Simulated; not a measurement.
## CH$_{9}$OPSi$_{2}$: molecular dynamics (part 3 of 4)

CH$_{9}$OPSi$_{2}$; RKS PBE-D4/STO-3G. It belongs to a series of runs on one base structure; here: dynamics from the start.

Geometry of the input (Å):
```
C  -1.7736  0.7957  -0.1991
Si -0.3382  -0.4246  -0.3449
P  -0.3403  -1.7488  1.4574
Si 1.6479  0.6700  -0.5513
O  2.1096  1.6398  0.8197
H  -2.7413  0.2710  -0.1246
H  -1.6720  1.4341  0.6945
H  -1.8235  1.4602  -1.0782
H  -0.5617  -1.2084  -1.5604
H  0.4976  -2.7104  0.8277
H  -1.5030  -2.4484  1.0333
H  2.6899  -0.3158  -0.8653
H  1.6079  1.6236  -1.6527
H  2.1877  0.9331  1.5730
```

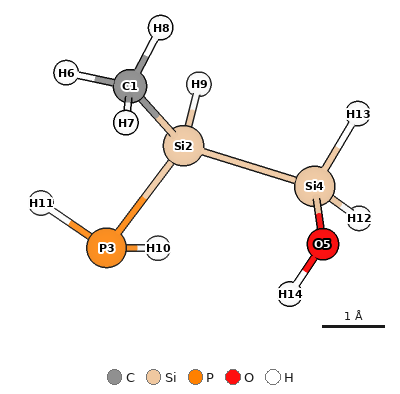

Fig. 1: The geometry at step 48 of the log (ball-and-stick view, seen at a tilt; atoms are numbered from 1 in the order of the input).

### Trajectory as extended XYZ, continued
```
14
Properties=species:S:1:pos:R:3:forces:R:3 step=31 time_fs=31.0 energy=-27929.24796 temperature=163.4
C    -1.8033    0.8109   -0.0832    0.0883   0.0623   0.2411
Si   -0.3939   -0.4013   -0.2622    0.8004  -0.9192   0.0441
P    -0.3566   -1.8523    1.4658   -0.8013  -0.5134  -0.5142
Si    1.6494    0.6080   -0.5636   -0.4678   0.6793   0.0294
O     2.1113    1.7069    0.7003   -0.1496   0.9211  -0.3755
H    -2.7688    0.3064    0.0531   -0.1673  -0.1430  -0.1996
H    -1.6791    1.4683    0.7867    0.1075   0.3100   0.0097
H    -1.8291    1.4096   -1.0045   -0.2938   0.2871   0.0400
H    -0.7353   -1.1837   -1.4467    0.1248   0.0364  -0.1738
H     0.3177   -2.9104    0.7837    0.4727   0.4688  -0.0848
H    -1.5459   -2.4594    0.9275    0.0034   0.3783   0.6057
H     2.7006   -0.3801   -0.6583    0.2391  -0.5033  -0.3089
H     1.6272    1.4571   -1.7926    0.0972  -0.4581   0.6609
H     2.3692    1.1495    1.5203   -0.0537  -0.6062   0.0261
14
Properties=species:S:1:pos:R:3:forces:R:3 step=33 time_fs=33.0 energy=-27929.22775 temperature=166.2
C    -1.8025    0.8105   -0.0777    0.0499   0.8693   0.5543
Si   -0.3959   -0.4074   -0.2542    0.3845  -1.1105  -0.7390
P    -0.3604   -1.8563    1.4603   -1.4616  -0.1618  -0.1315
Si    1.6491    0.6076   -0.5615    0.0151  -0.6592   0.5534
O     2.1093    1.7091    0.6944    0.1615   0.5638   0.4704
H    -2.7716    0.3178    0.0826   -0.1386  -0.2311  -0.2524
H    -1.6717    1.4710    0.8177    0.0494  -0.0498  -0.7455
H    -1.8540    1.4147   -1.0161   -0.1629  -0.0383   0.6629
H    -0.7998   -1.1852   -1.4652    0.4606   0.3694   0.4272
H     0.3131   -2.8675    0.7688    0.7884  -0.1767  -0.4351
H    -1.5717   -2.4760    0.9385    0.4172   0.5366   0.6804
H     2.7197   -0.4158   -0.6865   -0.3981   0.1845  -0.1891
H     1.5906    1.4258   -1.7650    0.1555   0.0717  -0.0023
H     2.3572    1.1670    1.5547   -0.3208  -0.1680  -0.8537
14
Properties=species:S:1:pos:R:3:forces:R:3 step=35 time_fs=35.0 energy=-27929.22554 temperature=164.8
C    -1.8017    0.8129   -0.0712   -0.4308   0.6385   0.8780
Si   -0.3975   -0.4150   -0.2469    0.0583  -0.8517  -1.0232
P    -0.3661   -1.8602    1.4555   -1.0070  -0.0022   0.1794
Si    1.6479    0.6076   -0.5581    0.2680  -1.7287   1.1201
O     2.1083    1.7131    0.6885    0.2792   0.4133   0.7798
H    -2.7828    0.3186    0.1058    0.3309  -0.0455  -0.2752
H    -1.6607    1.4758    0.8232    0.0079  -0.0772  -0.7771
H    -1.8891    1.4205   -1.0008   -0.0047  -0.0230   0.5164
H    -0.8453   -1.1728   -1.4646    0.6243   0.3684   0.5368
H     0.3430   -2.8309    0.7384    0.5443  -0.2550  -0.3654
H    -1.5836   -2.4730    0.9822    0.3113   0.3076   0.3925
H     2.7271   -0.4415   -0.7215   -0.7470   0.6168  -0.0528
H     1.5591    1.4009   -1.7310    0.1391   0.6502  -0.8098
H     2.3432    1.1751    1.5636   -0.3738  -0.0116  -1.0995
14
Properties=species:S:1:pos:R:3:forces:R:3 step=37 time_fs=37.0 energy=-27929.30676 temperature=214.1
C    -1.8030    0.8165   -0.0614   -0.6626  -0.2328   0.6551
Si   -0.3995   -0.4233   -0.2406   -0.0788  -0.2163  -0.7908
P    -0.3724   -1.8645    1.4525    0.4775   0.0313   0.3086
Si    1.6468    0.6061   -0.5537    0.0028  -1.5304   0.7607
O     2.1085    1.7179    0.6834    0.1121   0.6465   0.0859
H    -2.7876    0.3170    0.1143    0.5349   0.0414  -0.1152
H    -1.6474    1.4771    0.8028    0.0160   0.3268  -0.0070
H    -1.9302    1.4235   -0.9675    0.1546   0.2140  -0.0989
H    -0.8587   -1.1488   -1.4459    0.5397   0.0704   0.1589
H     0.3983   -2.8048    0.6982   -0.1774   0.1220   0.1076
H    -1.5801   -2.4596    1.0475   -0.3251  -0.2326  -0.1429
H     2.7075   -0.4452   -0.7590   -0.5994   0.5823   0.0364
H     1.5343    1.4080   -1.7262    0.1403   0.5361  -0.6743
H     2.3212    1.1795    1.5389   -0.1347  -0.3588  -0.2843
14
Properties=species:S:1:pos:R:3:forces:R:3 step=39 time_fs=39.0 energy=-27929.27338 temperature=194.4
C    -1.8047    0.8174   -0.0492   -0.2314  -0.2854   0.1904
Si   -0.4018   -0.4320   -0.2339    0.0152   0.6003  -0.2272
P    -0.3772   -1.8684    1.4497    1.5191   0.0955   0.4405
Si    1.6463    0.6027   -0.5486   -0.7182  -0.3233  -0.2662
O     2.1092    1.7259    0.6790   -0.1270   0.9855  -0.9860
H    -2.7741    0.3178    0.1127    0.0543  -0.1820   0.2268
H    -1.6348    1.4927    0.7865   -0.0191   0.4182   0.4854
H    -1.9682    1.4317   -0.9379    0.3321   0.2263  -0.4338
H    -0.8442   -1.1265   -1.4183    0.2662  -0.3781  -0.5447
H     0.4456   -2.7752    0.6641   -0.7246   0.2696   0.4446
H    -1.5849   -2.4613    1.1118   -0.6817  -0.5723  -0.5167
H     2.6715   -0.4289   -0.7942   -0.0676   0.1538   0.0414
H     1.5131    1.4372   -1.7482    0.1993  -0.1147   0.1847
H     2.2899    1.1738    1.5010    0.1836  -0.8934   0.9608
14
Properties=species:S:1:pos:R:3:forces:R:3 step=41 time_fs=41.0 energy=-27929.19851 temperature=181.1
C    -1.8054    0.8178   -0.0384    0.3527   0.6850   0.1061
Si   -0.4032   -0.4413   -0.2275    0.1086   1.2647   0.1187
P    -0.3803   -1.8712    1.4483    1.0689  -0.0358   0.5675
Si    1.6453    0.6002   -0.5437   -1.5611   0.7728  -1.1099
O     2.1106    1.7364    0.6734    0.0648   0.2634  -0.2138
H    -2.7548    0.3071    0.1169   -0.4571  -0.3192   0.4833
H    -1.6189    1.5233    0.7947   -0.2286  -0.2292   0.0253
H    -1.9966    1.4497   -0.9252    0.5033  -0.1485  -0.1566
H    -0.8151   -1.1157   -1.4081    0.0505  -0.6526  -1.0013
H     0.4618   -2.7368    0.6439   -0.8109   0.0132   0.4386
H    -1.6198   -2.4834    1.1624   -0.0187  -0.3246  -0.5335
H     2.6331   -0.4057   -0.8326    0.5819  -0.4159  -0.0157
H     1.4926    1.4596   -1.7713    0.2474  -0.6088   0.8565
H     2.2619    1.1415    1.4934    0.0984  -0.2643   0.4347
14
Properties=species:S:1:pos:R:3:forces:R:3 step=43 time_fs=43.0 energy=-27929.12618 temperature=156.0
C    -1.8053    0.8204   -0.0276    0.2302   0.7432   0.1804
Si   -0.4042   -0.4494   -0.2208   -0.0497   1.3650  -0.4433
P    -0.3831   -1.8733    1.4475   -0.1044  -0.0495   0.9355
Si    1.6426    0.5989   -0.5397   -1.8158   0.9848  -1.4344
O     2.1133    1.7475    0.6680    0.2969  -0.8992   1.1216
H    -2.7483    0.2814    0.1338   -0.2209   0.0100   0.4732
H    -1.6093    1.5433    0.8047   -0.3374  -0.6159  -0.2048
H    -2.0089    1.4612   -0.9121    0.5013  -0.3448  -0.0602
H    -0.7796   -1.1267   -1.4375    0.1144  -0.3593  -0.4901
H     0.4509   -2.6930    0.6393   -0.4406  -0.5690   0.0851
H    -1.6606   -2.5153    1.1935    0.8839   0.1182  -0.4518
H     2.6097   -0.4032   -0.8722    0.7626  -0.5284   0.0236
H     1.4802    1.4618   -1.7725    0.2239  -0.6863   0.9636
H     2.2393    1.1006    1.5023   -0.0444   0.8311  -0.6985
14
Properties=species:S:1:pos:R:3:forces:R:3 step=44 time_fs=44.0 energy=-27929.12045 temperature=149.3
C    -1.8053    0.8230   -0.0216   -0.0714   0.2289   0.2043
Si   -0.4046   -0.4531   -0.2176   -0.1879   1.2606  -0.9395
P    -0.3845   -1.8744    1.4471   -0.4627  -0.0218   1.1303
Si    1.6400    0.5982   -0.5382   -1.5913   0.7019  -1.3498
O     2.1156    1.7520    0.6663    0.2878  -1.1584   1.2333
H    -2.7512    0.2668    0.1481    0.1429   0.3211   0.3585
H    -1.6093    1.5447    0.8059   -0.2952  -0.5494  -0.0610
H    -2.0066    1.4624   -0.9031    0.4094  -0.3088  -0.1733
H    -0.7601   -1.1394   -1.4627    0.1896  -0.0747   0.0060
H     0.4413   -2.6797    0.6377   -0.2432  -0.7978  -0.0729
H    -1.6695   -2.5298    1.2039    1.0848   0.2502  -0.4412
H     2.6083   -0.4111   -0.8925    0.5895  -0.3305   0.1258
H     1.4790    1.4538   -1.7592    0.1660  -0.5335   0.7354
H     2.2284    1.0903    1.4974   -0.0184   1.0120  -0.7561
14
Properties=species:S:1:pos:R:3:forces:R:3 step=46 time_fs=46.0 energy=-27929.13573 temperature=148.1
C    -1.8059    0.8288   -0.0089   -0.3585  -1.0412   0.0593
Si   -0.4055   -0.4592   -0.2128   -0.3623   1.0717  -1.6555
P    -0.3878   -1.8763    1.4479   -0.3205  -0.0064   1.2700
Si    1.6332    0.5968   -0.5370   -0.8618  -0.2840  -0.6407
O     2.1195    1.7575    0.6639    0.1145  -0.8795   0.4014
H    -2.7503    0.2516    0.1860    0.4874   0.6619   0.0888
H    -1.6145    1.5299    0.8095   -0.0659  -0.0142   0.4853
H    -1.9933    1.4551   -0.8888    0.1655  -0.0808  -0.4498
H    -0.7152   -1.1633   -1.5078    0.2225   0.3684   0.7791
H     0.4233   -2.6743    0.6278   -0.0803  -0.9018  -0.1028
H    -1.6539   -2.5505    1.2174    0.8449   0.2450  -0.4910
H     2.6173   -0.4314   -0.9271    0.0843   0.1940   0.3788
H     1.4790    1.4238   -1.7159   -0.0120   0.1229  -0.2236
H     2.2073    1.0979    1.4698    0.1422   0.5441   0.1007
14
Properties=species:S:1:pos:R:3:forces:R:3 step=48 time_fs=48.0 energy=-27929.12693 temperature=144.1
C    -1.8073    0.8309    0.0037    0.0267  -1.2038  -0.2001
Si   -0.4073   -0.4633   -0.2104   -0.3110   1.0563  -1.6573
P    -0.3914   -1.8779    1.4516    0.6952  -0.0658   1.0291
Si    1.6248    0.5951   -0.5376   -0.2029  -1.1023   0.1890
O     2.1237    1.7603    0.6625   -0.0673  -0.2603  -0.7716
H    -2.7353    0.2611    0.2291    0.0881   0.4353  -0.0824
H    -1.6142    1.5103    0.8318    0.1041   0.2965   0.4995
H    -1.9795    1.4430   -0.8932    0.0327  -0.0627  -0.1706
H    -0.6667   -1.1724   -1.5196    0.0826   0.4440   0.8899
H     0.4025   -2.6966    0.6101   -0.1644  -0.5672   0.2131
H    -1.6076   -2.5583    1.2082   -0.0635  -0.0615  -0.5628
H     2.6276   -0.4488   -0.9484   -0.3235   0.5905   0.5641
H     1.4758    1.3977   -1.6852   -0.1560   0.7443  -1.1144
H     2.1849    1.1213    1.4507    0.2591  -0.2433   1.1744
14
Properties=species:S:1:pos:R:3:forces:R:3 step=50 time_fs=50.0 energy=-27929.18904 temperature=184.0
C    -1.8082    0.8291    0.0180    1.0189  -0.3525  -0.2329
Si   -0.4108   -0.4652   -0.2101   -0.0651   1.2057  -0.9508
P    -0.3940   -1.8798    1.4577    1.5262  -0.3951   0.5377
Si    1.6158    0.5919   -0.5387   -0.0512  -0.8564   0.1370
O     2.1271    1.7626    0.6601   -0.0646  -0.6231  -0.3562
H    -2.7137    0.2885    0.2678   -0.8797  -0.2128  -0.0553
H    -1.6065    1.4975    0.8693    0.1440   0.1685  -0.0881
H    -1.9633    1.4280   -0.9016   -0.0450  -0.1010   0.2952
H    -0.6221   -1.1635   -1.4966   -0.1586   0.1538   0.3325
H     0.3803   -2.7438    0.5995   -0.2940   0.0078   0.6317
H    -1.5680   -2.5681    1.1763   -0.8031  -0.2575  -0.5379
H     2.6252   -0.4482   -0.9532   -0.3804   0.6029   0.5744
H     1.4675    1.3979   -1.6979   -0.1242   0.5800  -0.8364
H     2.1676    1.1369    1.4776    0.1768   0.0796   0.5491
14
Properties=species:S:1:pos:R:3:forces:R:3 step=52 time_fs=52.0 energy=-27929.22257 temperature=196.7
C    -1.8067    0.8241    0.0331    1.0550  -0.0266   0.1167
Si   -0.4131   -0.4647   -0.2122    0.2132   1.3736   0.1185
P    -0.3945   -1.8826    1.4651    1.2054  -0.8424   0.0651
Si    1.6078    0.5879   -0.5398   -0.4271   0.2990  -0.4777
O     2.1294    1.7632    0.6569   -0.0216  -1.1880   0.7034
H    -2.7203    0.3098    0.3068   -0.8813  -0.3425  -0.2067
H    -1.5994    1.4877    0.9049    0.1745  -0.0052  -0.6257
H    -1.9483    1.4121   -0.8995   -0.1345  -0.0217   0.5044
H    -0.5799   -1.1469   -1.4667   -0.4042  -0.3039  -0.5107
H     0.3463   -2.7881    0.6070   -0.1260   0.3057   0.7303
H    -1.5576   -2.5810    1.1259   -0.7346  -0.0080  -0.2843
H     2.6076   -0.4269   -0.9367   -0.0190   0.1821   0.3771
H     1.4550    1.4205   -1.7415    0.0302  -0.1271   0.2250
H     2.1563    1.1520    1.5257    0.0699   0.7051  -0.7354
14
Properties=species:S:1:pos:R:3:forces:R:3 step=54 time_fs=54.0 energy=-27929.22642 temperature=178.8
C    -1.8029    0.8176    0.0467   -0.1355  -0.6494   0.7944
Si   -0.4157   -0.4607   -0.2138    0.4309   1.0325   0.4436
P    -0.3933   -1.8864    1.4717   -0.0199  -1.0971  -0.2229
Si    1.5997    0.5855   -0.5418   -0.8764   1.4270  -0.5496
O     2.1332    1.7599    0.6567   -0.0603  -0.9023   0.5179
H    -2.7588    0.3217    0.3375    0.2593   0.0796  -0.5283
H    -1.5894    1.4784    0.9201    0.2189   0.0174  -0.6670
H    -1.9460    1.3965   -0.8764   -0.1923   0.3144   0.1105
H    -0.5456   -1.1463   -1.4646   -0.5101  -0.3680  -0.6353
H     0.3097   -2.8204    0.6419    0.2638   0.1944   0.4292
H    -1.5796   -2.5841    1.0679   -0.0358   0.4959   0.1619
H     2.5916   -0.3990   -0.9008    0.4988  -0.4112   0.0811
H     1.4458    1.4419   -1.7716    0.1429  -0.5792   0.8586
H     2.1525    1.1869    1.5470    0.0158   0.4460  -0.7942
14
Properties=species:S:1:pos:R:3:forces:R:3 step=56 time_fs=56.0 energy=-27929.22486 temperature=201.9
C    -1.7990    0.8096    0.0625   -0.9549  -1.0878   0.4510
Si   -0.4176   -0.4550   -0.2154    0.5635   0.2077  -0.0783
P    -0.3918   -1.8918    1.4781   -1.0288  -1.0580  -0.4562
Si    1.5913    0.5856   -0.5444   -0.8779   1.7481  -0.0300
O     2.1375    1.7545    0.6578   -0.1393   0.0028  -0.8664
H    -2.7871    0.3363    0.3480    0.8811   0.2163  -0.5305
H    -1.5691    1.4673    0.9090    0.2958   0.3652   0.0007
H    -1.9503    1.3972   -0.8449   -0.1527   0.4377  -0.2132
H    -0.5298   -1.1590   -1.4943   -0.4900   0.0103   0.0528
H     0.2873   -2.8544    0.6885    0.5342   0.0456   0.1089
H    -1.6055   -2.5690    1.0125    0.5326   0.7762   0.5545
H     2.5885   -0.3896   -0.8613    0.6735  -0.6475  -0.0886
H     1.4394    1.4436   -1.7663    0.1813  -0.5427   0.7513
H     2.1522    1.2364    1.5412   -0.0184  -0.4740   0.3440
14
Properties=species:S:1:pos:R:3:forces:R:3 step=57 time_fs=57.0 energy=-27929.22986 temperature=216.8
C    -1.7981    0.8044    0.0722   -0.9966  -0.8649  -0.1104
Si   -0.4184   -0.4520   -0.2164    0.6224  -0.2254  -0.3670
P    -0.3911   -1.8952    1.4818   -1.2487  -0.9480  -0.5712
Si    1.5870    0.5865   -0.5458   -0.6060   1.4700   0.3688
O     2.1394    1.7515    0.6581   -0.1669   0.3659  -1.4398
H    -2.7905    0.3465    0.3466    0.7957   0.1071  -0.3594
H    -1.5537    1.4671    0.9001    0.2960   0.4749   0.3404
H    -1.9566    1.4052   -0.8305   -0.0658   0.2910  -0.1450
H    -0.5270   -1.1669   -1.5117   -0.4699   0.2181   0.4255
H     0.2857   -2.8730    0.7124    0.5437   0.0472   0.0243
H    -1.6142   -2.5514    0.9922    0.6568   0.7620   0.6616
H     2.5966   -0.3933   -0.8428    0.5059  -0.5204  -0.0952
H     1.4370    1.4366   -1.7526    0.1763  -0.3509   0.4533
H     2.1514    1.2570    1.5410   -0.0429  -0.8266   0.8141
14
Properties=species:S:1:pos:R:3:forces:R:3 step=59 time_fs=59.0 energy=-27929.25299 temperature=211.3
C    -1.7980    0.7945    0.0912   -0.0701   0.4780  -0.7977
Si   -0.4195   -0.4453   -0.2198    0.7281  -0.8525  -0.5685
P    -0.3908   -1.9032    1.4887   -0.9614  -0.5177  -0.6654
Si    1.5784    0.5896   -0.5483    0.2315   0.2533   1.3214
O     2.1431    1.7461    0.6560   -0.1624   0.3265  -1.0440
H    -2.7769    0.3712    0.3358   -0.1704  -0.4238   0.2016
H    -1.5198    1.4814    0.8975    0.0690   0.1274   0.3077
H    -1.9691    1.4225   -0.8047    0.1336  -0.0452   0.0603
H    -0.5330   -1.1693   -1.5344   -0.4351   0.4237   0.8111
H     0.3010   -2.9115    0.7624    0.3558   0.1988  -0.0294
H    -1.6103   -2.4967    0.9677    0.3893   0.3830   0.6071
H     2.6233   -0.4133   -0.8128   -0.1249   0.0181  -0.0339
H     1.4372    1.4150   -1.7127    0.1114   0.3139  -0.5423
H     2.1435    1.2689    1.5579   -0.0944  -0.6837   0.3719
14
Properties=species:S:1:pos:R:3:forces:R:3 step=61 time_fs=61.0 energy=-27929.18649 temperature=185.1
C    -1.7971    0.7885    0.1064    0.7206   1.6515  -0.6102
Si   -0.4181   -0.4393   -0.2241    0.7389  -1.0691  -0.1905
P    -0.3918   -1.9128    1.4932    0.0306   0.1021  -0.4892
Si    1.5695    0.5931   -0.5479    0.9487  -0.7415   1.7026
O     2.1460    1.7399    0.6511   -0.1519  -0.0678   0.1932
H    -2.7724    0.3813    0.3283   -0.6630  -0.6342   0.5219
H    -1.4869    1.5001    0.9123   -0.3311  -0.5668  -0.1764
H    -1.9673    1.4412   -0.7787    0.2048  -0.2321   0.0877
H    -0.5520   -1.1532   -1.5294   -0.4103   0.3035   0.6187
H     0.3267   -2.9463    0.8074    0.0372   0.4118  -0.0339
H    -1.5894   -2.4299    0.9587   -0.4273  -0.2726   0.2446
H     2.6466   -0.4344   -0.7871   -0.6803   0.4910   0.0095
H     1.4425    1.4020   -1.6932    0.0708   0.7288  -1.1645
H     2.1276    1.2528    1.5781   -0.0878  -0.1048  -0.7136
14
Properties=species:S:1:pos:R:3:forces:R:3 step=63 time_fs=63.0 energy=-27929.17622 temperature=180.2
C    -1.7933    0.7885    0.1196    0.0201   1.3988  -0.3546
Si   -0.4155   -0.4338   -0.2292    0.6328  -1.0241   0.5887
P    -0.3923   -1.9236    1.4966    0.6075   0.7141  -0.2554
Si    1.5604    0.5956   -0.5463    1.2008  -0.5831   1.0116
O     2.1496    1.7323    0.6470   -0.1930  -0.0968   0.4550
H    -2.7913    0.3681    0.3374    0.2535  -0.1690   0.3621
H    -1.4653    1.4993    0.9232   -0.4848  -0.6814  -0.1338
H    -1.9559    1.4565   -0.7546    0.1306  -0.2751   0.0066
H    -0.5859   -1.1268   -1.5058   -0.3953  -0.0264   0.0301
H     0.3498   -2.9667    0.8497   -0.1588   0.4047  -0.1699
H    -1.5848   -2.3835    0.9577   -0.8923  -0.7009  -0.0364
H     2.6443   -0.4443   -0.7600   -0.8145   0.6024  -0.0316
H     1.4479    1.4101   -1.7140    0.1259   0.3863  -0.7058
H     2.1030    1.2322    1.5696   -0.0324   0.0505  -0.7668
14
Properties=species:S:1:pos:R:3:forces:R:3 step=65 time_fs=65.0 energy=-27929.20350 temperature=200.6
C    -1.7889    0.7939    0.1300   -0.7928   0.1990  -0.2530
Si   -0.4133   -0.4302   -0.2345    0.4391  -0.9187   1.2139
P    -0.3915   -1.9337    1.4993    0.0267   0.9730  -0.3800
Si    1.5532    0.5980   -0.5444    0.9364   0.3798  -0.2210
O     2.1531    1.7240    0.6438   -0.2121   0.2829  -0.2572
H    -2.8014    0.3478    0.3596    1.0486   0.2699   0.0789
H    -1.4617    1.4712    0.9343   -0.2950  -0.1540   0.3909
H    -1.9461    1.4632   -0.7305   -0.0145  -0.0449  -0.2671
H    -0.6350   -1.1063   -1.4865   -0.3528  -0.2823  -0.4488
H     0.3702   -2.9749    0.8850   -0.2382   0.2520  -0.3667
H    -1.6143   -2.3640    0.9483   -0.2735  -0.6554   0.1423
H     2.6145   -0.4298   -0.7373   -0.4306   0.2232  -0.1291
H     1.4641    1.4277   -1.7598    0.1581  -0.2711   0.2416
H     2.0698    1.2076    1.5283    0.0006  -0.2534   0.2553
```

Timing: the PBE-D4/STO-3G dynamics run behind this (14 atoms in its input) took 6.7 min (wall time) on one thread of Intel Xeon Platinum 8259CL (Skylake/Cascade Lake), with a peak memory of 0.12 GiB. Command: `dft run input.yaml --threads 1 --pin off --max-ram 2048MiB --backend cpu --events-out ev --progress --plain --runs-dir out`. The host was shared with other jobs. The program was a development build.
